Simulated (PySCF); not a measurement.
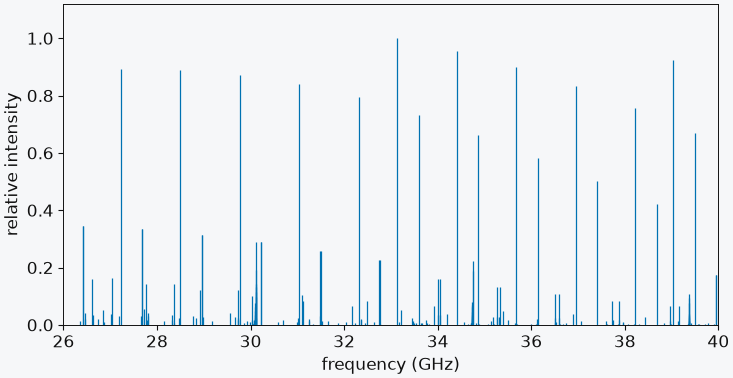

Simulated rotational absorption lines between 26 and 40 GHz at 3 K: rigid rotor with the equilibrium constants and dipole of one optimised conformer (PBE0-D3(BJ)/def2-SVP, PySCF 2.14.0), commonest isotopes; no centrifugal distortion, hyperfine structure, internal rotation or nuclear-spin weights; lines within 1 MHz of each other are summed.

**Which molecule gives this spectrum?**
A. C₂H₂BrN₃, SMILES Brc1cn[nH]n1
B. C₆H₄BrNO₂, SMILES O=[N+]([O-])c1cccc(Br)c1
C. C₇H₁₆OSi, SMILES CCO[Si@@H]1CC[C@@H](C)C1

Option C. Rotational constants A, B, C = 2.954, 0.6585, 0.6159 GHz, |μa|, |μb|, |μc| = 0.06, 0.70, 0.31 D.

Caveats: coarse grid, loose stop and no frequency check, small forces are noise and the end may be a saddle.

Run times: 3 timed runs behind this (PBE0-D3(BJ)/def2-SVP geometry optimisation; inputs of 8 to 25 atoms) needed 41 s to 7 min of wall time each, on one thread of various Arm Neoverse and Intel Xeon processors. The hosts were shared, so the times are rough.
